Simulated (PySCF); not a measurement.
**triplet CH2N2: levels of theory compared**

Aim: a comparison of 4 runs (UM06-L/def2-TZVP, UPBE/def2-TZVP, USVWN5/def2-TZVP, UTPSS/def2-TZVP) of triplet CH2N2. The job is set up through a Python script.

The calculation is run with PySCF 2.14.0.

**1. The structure to begin with**

CH2N2: 5 atoms, total charge 0, spin state triplet. As SMILES of the parent species, `N=C=N`. Geometry: relaxed at PBE0-D4/def2-TZVP. That shape belongs to the parent species and isn't relaxed for this state.

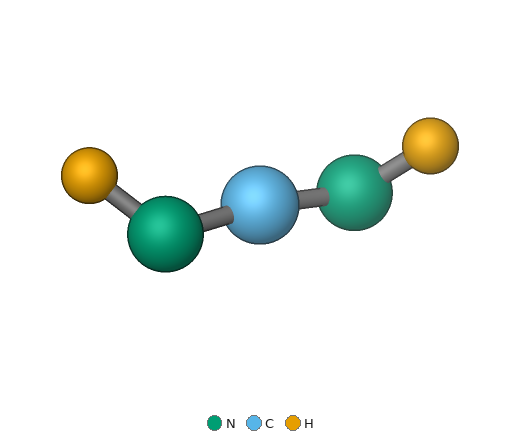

Viewed from a chosen angle; nitrogen teal, carbon blue, hydrogen amber.

**2. A single-point energy at UM06-L/def2-TZVP (run 1)**

File job.py:

```python
from pyscf import gto, dft

mol = gto.M(
    atom='''
N       -1.223010      -0.197100      -0.034990
C       -0.008090      -0.139620      -0.075660
N        1.197320      -0.245880      -0.204970
H       -1.767940       0.622550      -0.262140
H        1.801730      -0.039940       0.577760
''',
    verbose=4,
    spin=2,
    max_memory=1860,
    basis='def2-tzvp',
)

mf = dft.UKS(mol)
mf.xc = 'm06-l'
mf.grids.level = 5
mf.conv_tol = 1e-10
mf.kernel()
if not mf.converged:
    mf = mf.newton().run(mf.mo_coeff, mf.mo_occ)

energy = mf.e_tot
print('E(%s) = %.9f' % ('M06-L', energy))
```

Started as:

```console
$ OMP_NUM_THREADS=1 python job.py
```

Log:

```text
PySCF version 2.14.0

[INPUT] num. atoms = 5
[INPUT] num. electrons = 22
[INPUT] charge = 0
[INPUT] spin (= nelec alpha-beta = 2S) = 2
[INPUT] symmetry False subgroup None
[INPUT] Mole.unit = angstrom
[INPUT] Symbol           X                Y                Z      unit          X                Y                Z       unit  Magmom
[INPUT]  1 N     -1.223010000000  -0.197100000000  -0.034990000000 AA   -2.311153947604  -0.372465019152  -0.066121517099 Bohr   0.0
[INPUT]  2 C     -0.008090000000  -0.139620000000  -0.075660000000 AA   -0.015287884348  -0.263843561512  -0.142976678585 Bohr   0.0
[INPUT]  3 N      1.197320000000  -0.245880000000  -0.204970000000 AA    2.262606883464  -0.464645859508  -0.387337163752 Bohr   0.0
[INPUT]  4 H     -1.767940000000   0.622550000000  -0.262140000000 AA   -3.340922404664   1.176448998848  -0.495372806293 Bohr   0.0
[INPUT]  5 H      1.801730000000  -0.039940000000   0.577760000000 AA    3.404776250413  -0.075475661415   1.091808165729 Bohr   0.0

[... 40 lines left out ...]
[... the frontier-level lines of each cycle are left out ...]
[... 13 lines left out ...]
[... 17 lines left out ...]
[... 17 lines left out ...]
[... 17 lines left out ...]
[... 17 lines left out ...]
[... 17 lines left out ...]
[... 17 lines left out ...]
[... 5 lines left out ...]

cycle= 22 E= -148.608624888375  delta_E= 2.54e-08  |g|= 1.1e-05  |ddm|= 0.0114


cycle= 23 E= -148.608624886082  delta_E= 2.29e-09  |g|= 3.07e-06  |ddm|= 0.00332


cycle= 24 E= -148.608624885771  delta_E= 3.11e-10  |g|= 1.63e-06  |ddm|= 0.00144


cycle= 25 E= -148.608624885763  delta_E= 8.21e-12  |g|= 4.75e-07  |ddm|= 0.000501


Extra cycle  E= -148.608624885764  delta_E= -5.12e-13  |g|= 1.03e-06  |ddm|= 2.96e-06
converged SCF energy = -148.608624885764  <S^2> = 2.0071511  2S+1 = 3.0047636
E(M06-L) = -148.608624886
```

Wall time 1.8 min (1 thread of Arm Neoverse V2, shared host); peak memory 0.61 GiB.

**3. A single-point energy at UPBE/def2-TZVP (run 2)**

File geometry.xyz:

```xyz
5

N     -1.223010    -0.197100    -0.034990
C     -0.008090    -0.139620    -0.075660
N      1.197320    -0.245880    -0.204970
H     -1.767940     0.622550    -0.262140
H      1.801730    -0.039940     0.577760
```

File calc.py:

```python
from pyscf import gto, dft

mol = gto.Mole()
mol.atom = 'geometry.xyz'
mol.charge = 0
mol.verbose = 3
mol.basis = 'def2-tzvp'
mol.spin = 2
mol.max_memory = 1860
mol.build()

calc0 = dft.UKS(mol)
calc0.xc = 'pbe'
calc0.grids.level = 5
calc0.conv_tol = 1e-10
calc0.kernel()
if not calc0.converged:
    calc0 = calc0.newton().run(calc0.mo_coeff, calc0.mo_occ)

etot = calc0.e_tot
print('Final energy', etot)
```

Started as:

```console
$ OMP_NUM_THREADS=1 python calc.py
```

Log:

```text
WARN: HOMO -0.0452884362514164 >= LUMO -0.316108056638982

WARN: HOMO 0.002581554846681 >= LUMO -0.180549157019683

WARN: HOMO -0.0345800530406232 >= LUMO -0.250472185245635

WARN: HOMO -0.0374864861436096 >= LUMO -0.242230446798389

WARN: HOMO -0.0395036025004178 >= LUMO -0.240875740611857

WARN: HOMO -0.0416549915078365 >= LUMO -0.238571384015632

WARN: HOMO -0.0420203963107523 >= LUMO -0.233969960347043

WARN: HOMO -0.0423362074623101 >= LUMO -0.234483385146137

WARN: HOMO -0.0424211789790766 >= LUMO -0.234441183892512

WARN: HOMO -0.0422819338281146 >= LUMO -0.234361846092924

WARN: HOMO -0.0424702136178744 >= LUMO -0.234650111634831

WARN: HOMO -0.0423526074587489 >= LUMO -0.234444962691401

WARN: HOMO -0.0423806132729562 >= LUMO -0.234454450285892

WARN: HOMO -0.0424371050577137 >= LUMO -0.234479846979881

WARN: HOMO -0.0425455385291591 >= LUMO -0.234398613110698

WARN: HOMO -0.0424304021173607 >= LUMO -0.234352818618186

WARN: HOMO -0.0424676090127439 >= LUMO -0.23447589101843

WARN: HOMO -0.0426211094302602 >= LUMO -0.234403797926841

WARN: HOMO -0.0426585740851811 >= LUMO -0.23433117080517

WARN: HOMO -0.0425560721585823 >= LUMO -0.234469576302753

WARN: HOMO -0.0426363788196872 >= LUMO -0.234414860360231

WARN: HOMO -0.0424465608197924 >= LUMO -0.234536132150336

WARN: HOMO -0.0425431551290497 >= LUMO -0.234475391272791

WARN: HOMO -0.0425386130631495 >= LUMO -0.234485416833969

WARN: HOMO -0.0425178415734216 >= LUMO -0.234498904955089

WARN: HOMO -0.0425136912702322 >= LUMO -0.234503789692736

WARN: HOMO -0.0425126130133301 >= LUMO -0.234504035111367

WARN: HOMO -0.0425126369255508 >= LUMO -0.23450411957394

converged SCF energy = -148.460558035919  <S^2> = 2.0030435  2S+1 = 3.0020283
Final energy -148.46055803591943
```

Wall time 43 s (1 thread of Arm Neoverse V2, shared host); peak memory 0.55 GiB.

**4. A single-point energy at USVWN5/def2-TZVP (run 3)**

File start.xyz:

```xyz
5

N     -1.223010    -0.197100    -0.034990
C     -0.008090    -0.139620    -0.075660
N      1.197320    -0.245880    -0.204970
H     -1.767940     0.622550    -0.262140
H      1.801730    -0.039940     0.577760
```

File input.py:

```python
from pyscf import gto, dft

system = gto.M(
    atom='start.xyz',
    verbose=3,
    basis='def2-tzvp',
    spin=2,
    max_memory=1860,
)

mf = dft.UKS(system)
mf.xc = 'svwn'
mf.grids.level = 5
mf.conv_tol = 1e-10
mf.kernel()
if not mf.converged:
    mf = mf.newton().run(mf.mo_coeff, mf.mo_occ)

etot = mf.e_tot
print('Final energy', etot)
```

Started as:

```console
$ OMP_NUM_THREADS=1 python input.py
```

Log:

```text
WARN: HOMO -0.0494807147605762 >= LUMO -0.319298482990077

WARN: HOMO -0.000427233278855517 >= LUMO -0.184124743526362

WARN: HOMO -0.0370756178356404 >= LUMO -0.257183268549997

WARN: HOMO -0.0357693758226671 >= LUMO -0.24626926784515

WARN: HOMO -0.038064144431486 >= LUMO -0.257505600680397

WARN: HOMO -0.0373227454462702 >= LUMO -0.256731634489509

WARN: HOMO -0.0368462310395622 >= LUMO -0.256030154489334

WARN: HOMO -0.0373739355699495 >= LUMO -0.255915487613876

WARN: HOMO -0.0380882208420343 >= LUMO -0.253661292245448

WARN: HOMO -0.0390153331223495 >= LUMO -0.252419530118586

WARN: HOMO -0.0401340148517883 >= LUMO -0.250504027864261

WARN: HOMO -0.0401790058072077 >= LUMO -0.249905910467167

WARN: HOMO -0.0409208804556533 >= LUMO -0.250186615123443

WARN: HOMO -0.0413683939096904 >= LUMO -0.248357591474825

WARN: HOMO -0.0425680412514795 >= LUMO -0.249976810568612

WARN: HOMO -0.0423302628588456 >= LUMO -0.24985749100416

WARN: HOMO -0.0425336110563241 >= LUMO -0.250505204102605

WARN: HOMO -0.0424539180759577 >= LUMO -0.250357533873846

WARN: HOMO -0.0424620502103444 >= LUMO -0.250341251550297

WARN: HOMO -0.0424667171703601 >= LUMO -0.250342766375918

WARN: HOMO -0.0424529403154719 >= LUMO -0.250328663038152

WARN: HOMO -0.0424507903589282 >= LUMO -0.250336165523058

WARN: HOMO -0.0424613328857933 >= LUMO -0.250332436801846

WARN: HOMO -0.0424565000983958 >= LUMO -0.250334221715718

WARN: HOMO -0.0424590370958079 >= LUMO -0.25034024147635

WARN: HOMO -0.0424585541106959 >= LUMO -0.250340651951897

WARN: HOMO -0.0424594701699281 >= LUMO -0.250340612855608

converged SCF energy = -147.388700692511  <S^2> = 2.0019999  2S+1 = 3.001333
Final energy -147.38870069251135
```

Run time: 30 s. Hardware: 1 thread of Arm Neoverse V2, shared host; peak memory 0.38 GiB.

**5. The energy at UTPSS/def2-TZVP (run 4)**

File calc.py:

```python
from pyscf import gto, dft

mol = gto.Mole()
mol.atom = '''
N     -1.223010    -0.197100    -0.034990
C     -0.008090    -0.139620    -0.075660
N      1.197320    -0.245880    -0.204970
H     -1.767940     0.622550    -0.262140
H      1.801730    -0.039940     0.577760
'''
mol.verbose = 4
mol.basis = 'def2-tzvp'
mol.spin = 2
mol.max_memory = 1860
mol.build()

mf = dft.UKS(mol)
mf.xc = 'tpss'
mf.grids.level = 5
mf.conv_tol = 1e-10
mf.kernel()
if not mf.converged:
    mf = mf.newton().run(mf.mo_coeff, mf.mo_occ)

e_final = mf.e_tot
print(f'total energy: {e_final:.8f} hartree')
```

Started as:

```console
$ OMP_NUM_THREADS=1 python calc.py
```

Log:

```text
PySCF version 2.14.0

[INPUT] num. atoms = 5
[INPUT] num. electrons = 22
[INPUT] charge = 0
[INPUT] spin (= nelec alpha-beta = 2S) = 2
[INPUT] symmetry False subgroup None
[INPUT] Mole.unit = angstrom
[INPUT] Symbol           X                Y                Z      unit          X                Y                Z       unit  Magmom
[INPUT]  1 N     -1.223010000000  -0.197100000000  -0.034990000000 AA   -2.311153947604  -0.372465019152  -0.066121517099 Bohr   0.0
[INPUT]  2 C     -0.008090000000  -0.139620000000  -0.075660000000 AA   -0.015287884348  -0.263843561512  -0.142976678585 Bohr   0.0
[INPUT]  3 N      1.197320000000  -0.245880000000  -0.204970000000 AA    2.262606883464  -0.464645859508  -0.387337163752 Bohr   0.0
[INPUT]  4 H     -1.767940000000   0.622550000000  -0.262140000000 AA   -3.340922404664   1.176448998848  -0.495372806293 Bohr   0.0
[INPUT]  5 H      1.801730000000  -0.039940000000   0.577760000000 AA    3.404776250413  -0.075475661415   1.091808165729 Bohr   0.0

[... 41 lines left out ...]
[... the frontier-level lines of each cycle are left out ...]
[... 13 lines left out ...]
[... 17 lines left out ...]
[... 17 lines left out ...]
[... 17 lines left out ...]
[... 17 lines left out ...]
[... 17 lines left out ...]
[... 17 lines left out ...]
[... 17 lines left out ...]
[... 17 lines left out ...]
[... 5 lines left out ...]

cycle= 28 E= -148.655562181775  delta_E= -1.2e-09  |g|= 7.98e-06  |ddm|= 0.00116


cycle= 29 E= -148.655562182431  delta_E= -6.56e-10  |g|= 2.32e-06  |ddm|= 0.00114


cycle= 30 E= -148.655562182666  delta_E= -2.36e-10  |g|= 1.07e-06  |ddm|= 0.000921


cycle= 31 E= -148.65556218269  delta_E= -2.34e-11  |g|= 3.73e-07  |ddm|= 0.000277


Extra cycle  E= -148.655562182691  delta_E= -1.19e-12  |g|= 3.29e-07  |ddm|= 2.79e-06
converged SCF energy = -148.655562182691  <S^2> = 2.0044066  2S+1 = 3.0029363
total energy: -148.65556218 hartree
```

Run time: 2.2 min. Hardware: 1 thread of Arm Neoverse V2, shared host; peak memory 0.6 GiB.

**6. All runs side by side**

| run | level | energy (Eh) | dipole moment (D) | HOMO energy (eV) | ⟨S²⟩ | wall time |
| --- | --- | --- | --- | --- | --- | --- |
| 1 | UM06-L/def2-TZVP | -148.608625 | 1.05 | -0.99 | 2.007 | 1.8 min |
| 2 | UPBE/def2-TZVP | -148.460558 | 0.97 | -1.16 | 2.003 | 43 s |
| 3 | USVWN5/def2-TZVP | -147.388701 | 1.04 | -1.16 | 2.002 | 30 s |
| 4 | UTPSS/def2-TZVP | -148.655562 | 1.02 | -1.18 | 2.004 | 2.2 min |

**7. Results**

| quantity | value |
| --- | --- |
| run 4: total energy | -148.65556 Eh |
| run 4: dipole moment | 1.02 D |
| run 4: HOMO energy (highest over α and β) | -1.18 eV |
| run 4: ⟨S²⟩ | 2.004 |

The dipole moment (its size) runs from 0.97 D (UPBE/def2-TZVP) to 1.05 D (UM06-L/def2-TZVP). Totals of different functionals can't be ranked against each other. All runs together took 5.2 min, the longest 2.2 min.
